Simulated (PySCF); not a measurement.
Run report: C3H10Si2, geometry relaxation

The run: geometry relaxation of C3H10Si2. Method and program: PBE0-D3(BJ)/def2-SVP geometry optimisation, gas phase (PySCF 2.14.0).

It belongs to a series of runs on one base structure; here: constitutional isomer.

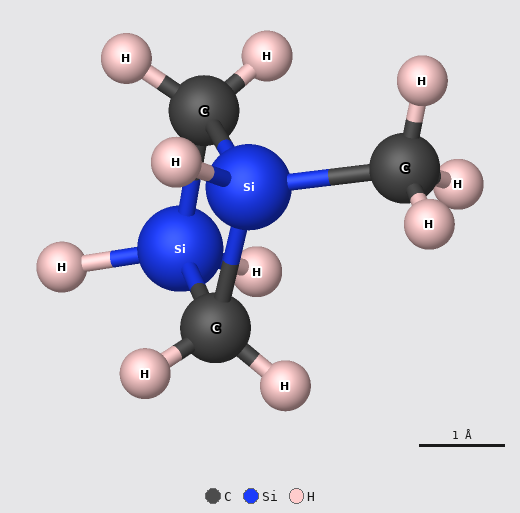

The input geometry (ball-and-stick view, seen at a tilt). Bond lengths as drawn: C–H 1.05 to 1.11 Å, C–Si 1.88 to 1.94 Å and H–Si 1.49 Å.

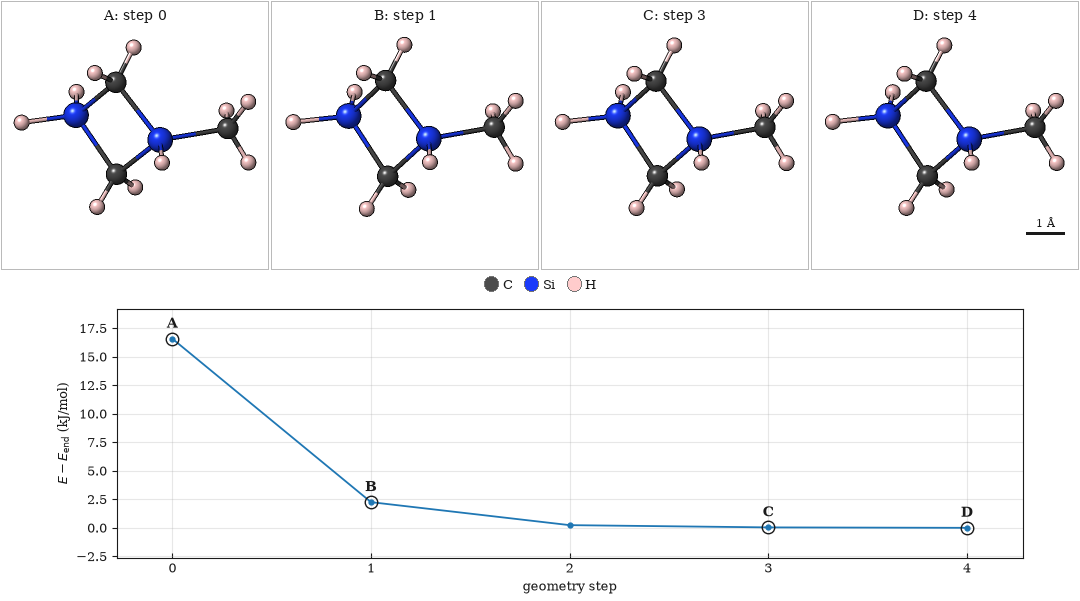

Frames of the relaxation (ball-and-stick view, seen at a tilt) above the curves, on which the letters mark them (steps are counted from 0).

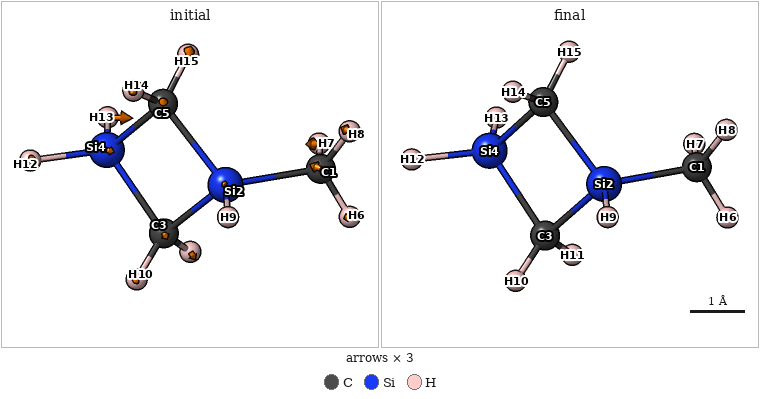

Before (left) and after (right) the relaxation, at one scale (ball-and-stick view, seen at a tilt). The orange arrows give the displacements, magnified 3 times. The atom that moves furthest after the best rigid fit is H13 (0.16 Å). By element the largest moves are H 0.16 Å, C 0.09 Å, Si 0.06 Å. Distances before and after: C1–H6 1.049 → 1.101 Å, C1–Si2 1.913 → 1.876 Å, C3–H11 1.073 → 1.101 Å, Si2–C3 1.935 → 1.909 Å. Among the angles that change: C3–Si2–C5 87.3° → 91.7°, Si2–C5–Si4 91.9° → 87.9°, Si2–C3–Si4 91.0° → 87.9°. After 4 geometry steps the energy has fallen by 16.6 kJ/mol. The largest force component goes from 1.9 to 0.017 eV/Å. (Atoms are counted from 1 in the order of the input.)

The input and output of the run follow.

### The input
```
{"job": {"xc": "PBE0", "basis": "def2-SVP", "d3": "d3bj", "grid": 1, "shake": 0.01, "kind": "geom"}, "charge": 0, "multiplicity": 1}
C      2.151020    -0.325120    -0.532550
Si     0.620030    -0.346550     0.614550
C     -0.946560    -1.170510    -0.167520
Si    -1.848120     0.496960    -0.202730
C     -0.371340     1.295820     0.648920
H      2.543920    -1.287390    -0.675240
H      1.871180     0.082650    -1.515590
H      2.930490     0.339700    -0.140540
H      1.008570    -0.860420     1.955710
H     -1.389270    -1.926220     0.482000
H     -0.779560    -1.634460    -1.120830
H     -3.113050     0.514740     0.591500
H     -2.175470     1.012580    -1.558120
H     -0.592030     1.670530     1.668820
H      0.074850     2.120320     0.117030
```

The first line tells a small driver script what to run in PySCF; the rest is the geometry in Å.

Command:
```bash
OMP_NUM_THREADS=1 python <driver script> task.json out
```

### What the program printed
```
step   0  E = -698.68177054  max force = 0.036983
step   1  E = -698.68722690  max force = 0.007996
step   2  E = -698.68799457  max force = 0.002112
step   3  E = -698.68806967  max force = 0.001038
step   4  E = -698.68808429  max force = 0.000320
optimisation converged
```

### Trajectory as extended XYZ (Å, eV, eV/Å), 5 frames, from step=0 to step=4
```
15
Properties=species:S:1:pos:R:3:forces:R:3 step=0 energy=-19012.09936
C     2.1510   -0.3251   -0.5325   -1.3455   1.9017   0.4398
Si    0.6200   -0.3466    0.6146   -0.4196   0.2762  -0.9263
C    -0.9466   -1.1705   -0.1675    0.3971   0.1218   0.6431
Si   -1.8481    0.4970   -0.2027    0.1437  -0.4080   0.2999
C    -0.3713    1.2958    0.6489    0.0858   0.1313   0.9044
H     2.5439   -1.2874   -0.6752    0.7833  -1.8375  -0.2070
H     1.8712    0.0827   -1.5156   -0.0980  -0.0420  -0.0545
H     2.9305    0.3397   -0.1405    0.1280  -0.0065   0.1758
H     1.0086   -0.8604    1.9557   -0.0260  -0.0749   0.1524
H    -1.3893   -1.9262    0.4820   -0.2798  -0.2532   0.2204
H    -0.7796   -1.6345   -1.1208    0.1639  -0.4730  -0.9323
H    -3.1130    0.5147    0.5915   -0.0438   0.0252   0.0617
H    -2.1755    1.0126   -1.5581    0.0644   0.0632  -0.1863
H    -0.5920    1.6705    1.6688    0.0246  -0.0928  -0.1675
H     0.0748    2.1203    0.1170    0.4220   0.6684  -0.4237
15
Properties=species:S:1:pos:R:3:forces:R:3 step=1 energy=-19012.24784
C     1.9332   -0.2045   -0.8970    0.2881  -0.4112   0.0699
Si    0.6815   -0.3016    0.4948    0.0237  -0.1177   0.1739
C    -0.8913   -1.2533   -0.0281    0.1222   0.0502  -0.0208
Si   -1.7991    0.4116    0.1069   -0.2134   0.1518  -0.2334
C    -0.2751    1.3236    0.7882    0.0919  -0.1077  -0.2220
H     2.3616   -1.2144   -1.0910   -0.1553   0.3673   0.0332
H     1.4741    0.1572   -1.8282   -0.0600   0.0191  -0.0196
H     2.7649    0.4686   -0.6379    0.0130   0.0221  -0.0127
H     1.2788   -0.8387    1.7590    0.1240  -0.0150  -0.0379
H    -1.2452   -2.0290    0.6703    0.0583   0.0896   0.0397
H    -0.8218   -1.7121   -1.0292   -0.0995   0.1128   0.0451
H    -2.9726    0.4074    1.0315   -0.0471  -0.0085   0.0133
H    -2.2218    0.9439   -1.2312   -0.0387  -0.0213   0.0628
H    -0.3637    1.6285    1.8386   -0.0035  -0.0521   0.1324
H     0.0894    2.1944    0.2179   -0.1037  -0.0793  -0.0239
15
Properties=species:S:1:pos:R:3:forces:R:3 step=2 energy=-19012.26873
C     1.9513   -0.2079   -0.8880    0.1086  -0.1050   0.0349
Si    0.6918   -0.3115    0.4967   -0.1075  -0.0178   0.0528
C    -0.8944   -1.2401   -0.0262    0.0811   0.0042  -0.0210
Si   -1.8174    0.4185    0.1008    0.0016   0.0315  -0.0378
C    -0.2765    1.3090    0.7761    0.0438  -0.0154  -0.0181
H     2.3772   -1.2054   -1.0925   -0.0273   0.0698  -0.0086
H     1.4846    0.1600   -1.8147   -0.0172   0.0139   0.0034
H     2.7815    0.4675   -0.6277   -0.0140   0.0090  -0.0039
H     1.3079   -0.8513    1.7522    0.0430   0.0000  -0.0306
H    -1.2420   -2.0088    0.6803    0.0058   0.0029   0.0267
H    -0.8453   -1.6935   -1.0280   -0.0555  -0.0006  -0.0080
H    -2.9879    0.4117    1.0337   -0.0071   0.0004  -0.0130
H    -2.2556    0.9461   -1.2307   -0.0246  -0.0020   0.0177
H    -0.3601    1.6095    1.8320   -0.0048  -0.0065   0.0079
H     0.0776    2.1775    0.2004   -0.0260   0.0156  -0.0025
15
Properties=species:S:1:pos:R:3:forces:R:3 step=3 energy=-19012.27077
C     1.9590   -0.2095   -0.8830    0.0160  -0.0061   0.0125
Si    0.6914   -0.3159    0.4953   -0.0534   0.0045  -0.0056
C    -0.8969   -1.2392   -0.0273    0.0401  -0.0023  -0.0183
Si   -1.8200    0.4207    0.0988    0.0169  -0.0011   0.0127
C    -0.2750    1.3067    0.7716    0.0238  -0.0044   0.0037
H     2.3857   -1.2018   -1.0957    0.0054  -0.0139  -0.0116
H     1.4912    0.1651   -1.8070    0.0010   0.0100  -0.0002
H     2.7861    0.4675   -0.6179   -0.0091   0.0074   0.0045
H     1.3169   -0.8575    1.7447    0.0075  -0.0005  -0.0031
H    -1.2422   -2.0046    0.6846   -0.0033   0.0049   0.0101
H    -0.8622   -1.6938   -1.0293   -0.0215  -0.0130   0.0010
H    -2.9882    0.4141    1.0346   -0.0058   0.0017  -0.0057
H    -2.2692    0.9470   -1.2285   -0.0073   0.0019   0.0001
H    -0.3579    1.6058    1.8283   -0.0081   0.0022  -0.0058
H     0.0743    2.1769    0.1954   -0.0023   0.0089   0.0057
15
Properties=species:S:1:pos:R:3:forces:R:3 step=4 energy=-19012.27117
C     1.9623   -0.2096   -0.8815   -0.0115   0.0080  -0.0017
Si    0.6899   -0.3186    0.4928   -0.0056   0.0032  -0.0150
C    -0.8988   -1.2400   -0.0284    0.0137   0.0001  -0.0165
Si   -1.8200    0.4215    0.0985    0.0026  -0.0046   0.0155
C    -0.2731    1.3056    0.7697    0.0079  -0.0021   0.0046
H     2.3902   -1.2001   -1.0995    0.0058  -0.0130  -0.0048
H     1.4967    0.1710   -1.8044    0.0057   0.0048   0.0002
H     2.7868    0.4680   -0.6101   -0.0024   0.0022   0.0062
H     1.3176   -0.8617    1.7405   -0.0043  -0.0005   0.0034
H    -1.2438   -2.0021    0.6873   -0.0027   0.0062   0.0067
H    -0.8722   -1.6974   -1.0294   -0.0064  -0.0103   0.0050
H    -2.9874    0.4163    1.0355   -0.0019   0.0009  -0.0028
H    -2.2740    0.9476   -1.2273    0.0015   0.0018  -0.0024
H    -0.3568    1.6042    1.8265   -0.0053   0.0017  -0.0028
H     0.0754    2.1768    0.1945    0.0028   0.0017   0.0045
```

### Key numbers

| quantity | value |
| --- | --- |
| outcome | converged |
| total energy | −698.688084 hartree |
| dipole moment | 0.73 D |
| point group | Cs |
| hardware | 1 CPU thread, shared host |
| wall time | 56 s |
| peak memory | 0.51 GiB |

Hardware: one thread of Arm Neoverse N1. The machine was shared with other jobs.
